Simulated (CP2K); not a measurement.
**SrHg$_{2}$: 6 runs along one coordinate**

System: SrHg$_{2}$ (P4/mmm, 3 atoms in the cell).
Method: Kohn-Sham DFT of a periodic cell, PBE, GTH-PBE with UZH-TZVP basis, no spin polarisation (CP2K 2026.2).

The 6 runs differ only in the geometry, by an even scaling of the cell at fixed fractional positions. The structure was built on a prototype by a generator; it need not be a known phase.

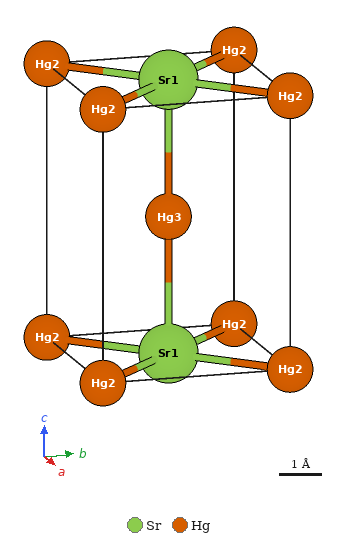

Figure 1. The structure of run 4 (ball-and-stick view of the cell of the calculation, seen slightly off an axis; atoms are numbered from 1 in the order of the input).

**Input of run 4**
```
&GLOBAL
  PROJECT srhg2_eos
  RUN_TYPE ENERGY_FORCE
  PRINT_LEVEL LOW
&END GLOBAL
&FORCE_EVAL
  METHOD QS
  STRESS_TENSOR ANALYTICAL
  &DFT
    BASIS_SET_FILE_NAME BASIS_MOLOPT_UZH
    POTENTIAL_FILE_NAME POTENTIAL_UZH
    WFN_RESTART_FILE_NAME previous-RESTART.kp
    &MGRID
      CUTOFF 600
      REL_CUTOFF 60
      NGRIDS 5
    &END MGRID
    &QS
      METHOD GPW
      EPS_DEFAULT 1.0E-10
    &END QS
    &KPOINTS
      SCHEME MONKHORST-PACK 6 6 4
      GAMMA_CENTERED T
      SYMMETRY T
      SYMMETRY_BACKEND SPGLIB
    &END KPOINTS
    &SCF
      SCF_GUESS RESTART
      EPS_SCF 1.0E-6
      MAX_SCF 100
      ADDED_MOS 12
      CHOLESKY OFF
      EPS_EIGVAL 1.0E-7
      &DIAGONALIZATION ON
        ALGORITHM STANDARD
      &END DIAGONALIZATION
      &MIXING ON
        METHOD BROYDEN_MIXING
        ALPHA 0.4
        BETA 1.5
        NBUFFER 8
      &END MIXING
      &SMEAR ON
        METHOD FERMI_DIRAC
        ELECTRONIC_TEMPERATURE [K] 580.226
      &END SMEAR
    &END SCF
    &XC
      &XC_FUNCTIONAL PBE
      &END XC_FUNCTIONAL
    &END XC
    &PRINT
      &KPOINTS ON
      &END KPOINTS
      &MULLIKEN ON
      &END MULLIKEN
      &MO ON
        ENERGIES T
        OCCUPATION_NUMBERS T
        &EACH
          QS_SCF 0
        &END EACH
        ADD_LAST NUMERIC
      &END MO
    &END PRINT
  &END DFT
  &SUBSYS
    &CELL
      A 4.7141550760 0.0000000000 0.0000000000
      B 0.0000000000 4.7141550760 0.0000000000
      C 0.0000000000 0.0000000000 6.8127419685
      PERIODIC XYZ
    &END CELL
    &COORD
      Sr  2.3570775380 2.3570775380 0.0000000000
      Hg  0.0000000000 0.0000000000 0.0000000000
      Hg  2.3570775380 2.3570775380 3.4063709843
    &END COORD
    &KIND Sr
      BASIS_SET TZVP-MOLOPT-PBE-GTH-q10
      POTENTIAL GTH-PBE-q10
    &END KIND
    &KIND Hg
      BASIS_SET TZVP-MOLOPT-PBE-GTH-q12
      POTENTIAL GTH-PBE-q12
    &END KIND
    &PRINT
      &ATOMIC_COORDINATES ON
      &END ATOMIC_COORDINATES
      &CELL ON
      &END CELL
    &END PRINT
  &END SUBSYS
  &PRINT
    &FORCES ON
    &END FORCES
    &STRESS_TENSOR ON
    &END STRESS_TENSOR
  &END PRINT
&END FORCE_EVAL
```

Command:
```bash
OMP_NUM_THREADS=2 cp2k.psmp -i srhg2_eos.inp -o srhg2_eos.out
```

Lattice vectors (Å) and fractional positions of run 4:
```
   4.714155    0.000000    0.000000
   0.000000    4.714155    0.000000
   0.000000    0.000000    6.812742
Sr  0.500000  0.500000  0.000000
Hg  0.000000  0.000000  0.000000
Hg  0.500000  0.500000  0.500000
```

Run 3 differs from it as follows:
```diff
-      A 4.7141550760 0.0000000000 0.0000000000
-      B 0.0000000000 4.7141550760 0.0000000000
-      C 0.0000000000 0.0000000000 6.8127419685
+      A 4.6517085832 0.0000000000 0.0000000000
+      B 0.0000000000 4.6517085832 0.0000000000
+      C 0.0000000000 0.0000000000 6.7224963495
-      Sr  2.3570775380 2.3570775380 0.0000000000
+      Sr  2.3258542916 2.3258542916 0.0000000000
-      Hg  2.3570775380 2.3570775380 3.4063709843
+      Hg  2.3258542916 2.3258542916 3.3612481748
```

**Results, with one run withheld**

```csv
run,volume per atom (Å³),"free energy per atom, from the lowest run given (meV)",pressure (GPa)
1,46.509,7.75,0.77
2,47.498,3.76,0.52
3,48.488,?,?
4,50.467,0.00,−0.08
5,51.457,1.01,−0.24
6,52.446,2.95,−0.39
```

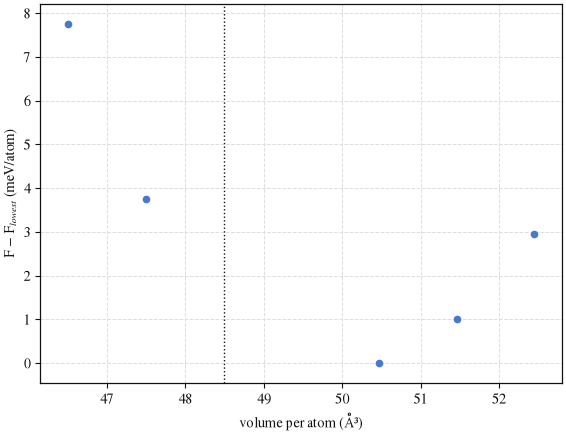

Figure 2. Free energy per atom of the runs given; the dotted line marks run 3.

What should run 3 give?

A cubic polynomial in V^(−2/3) (the Birch–Murnaghan form), fitted to the 5 runs given, misses them by under 0.01 meV per atom. With x = V^(−2/3) − 0.07409 Å⁻², it reads F = −0.023971 + 476.92 x + 5.8626e+05 x² + 3.0878e+06 x³ (meV per atom). At run 3 it gives 1.24 meV per atom, and the run itself gives 1.24. The slope of the fit gives a pressure −dF/dV of 0.30 GPa there, and the run prints 0.30 GPa. The fit has its minimum at 49.999 Å³ per atom, where V d²F/dV² gives 9.01 GPa. Cell shape and fractional positions are held, so this is the stiffness under even scaling; the relaxed bulk modulus wasn't computed.

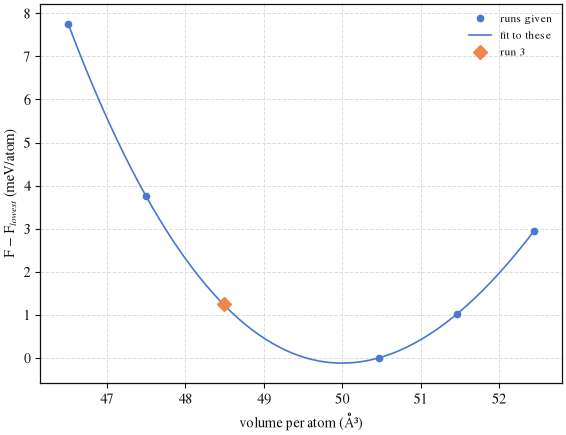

Figure 3. The fit and the withheld run.

**Some lines of the output (run 3)**
```
[...]
 CELL| Volume [angstrom^3]:                                           145.464016
 CELL_REF| Volume [angstrom^3]:                                       145.464016
                        Smear method:                                FERMI_DIRAC
  Step     Update method      Time    Convergence         Total energy    Change
  Fermi energy:                                                 0.11314086298148
  Total energy:                                              -112.88026539524971
  Total energy (extrapolated to T->0):                       -112.87970892971595
 MO| E(Fermi):            0.113141 a.u.          3.078719 eV
```

Notes: Spin–orbit coupling is left out, which matters for Hg.

Time and hardware: 6 timed runs behind this (PBE single point; inputs of 3 atoms) took 34 to 55 s of wall time each (median 48 s), on 2 threads of Arm Neoverse N1. The hosts were shared with other jobs, which can slow a run.
